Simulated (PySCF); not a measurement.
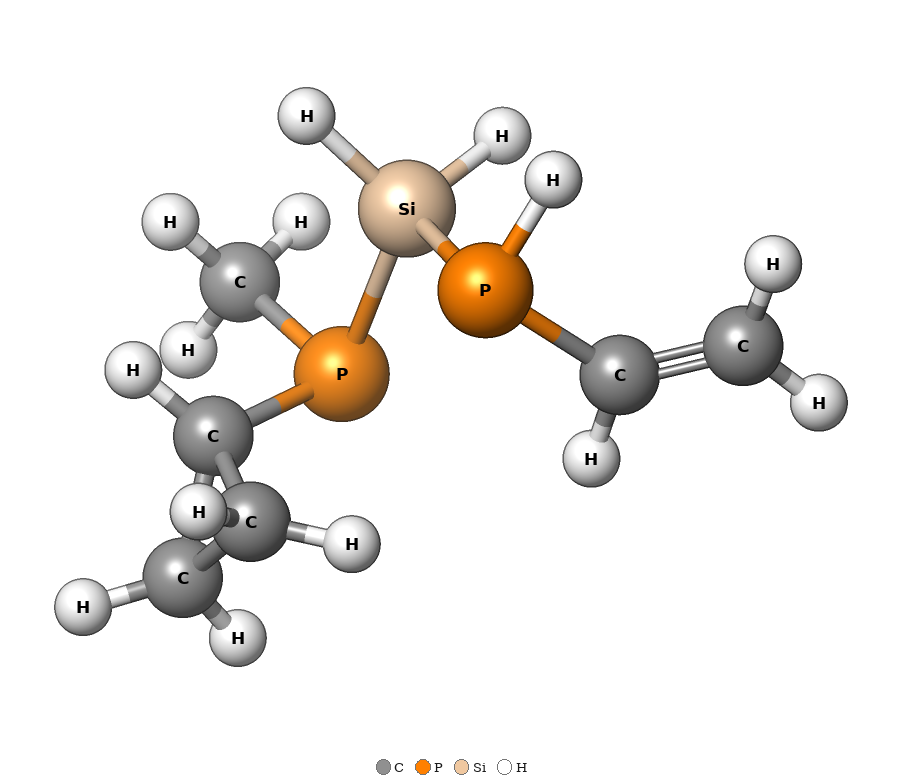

Computed geometry: GFN2-xTB optimisation. No frequency run is at hand to confirm it as a minimum. Level of theory: PBE0/pcSseg-1, gas phase (PySCF 2.14.0).

What does the calculation give?

The species is C₆H₁₄P₂Si (`C=CP[SiH2]P(C)C1CC1`).
- dipole moment: 1.06 D
- HOMO energy (Kohn–Sham orbital): −6.63 eV
- LUMO energy (Kohn–Sham orbital): −0.29 eV
- HOMO–LUMO gap: 6.35 eV

The geometry is semi-empirical. Around P, Si such bond lengths and angles can be off by a tenth of an ångström or more and by several degrees, and values that hang on the shape move with them.

Cost: the PBE0/pcSseg-1 NMR shielding run behind this (23 atoms in its input) needed 2.8 min (wall time) on one thread (processor not recorded).
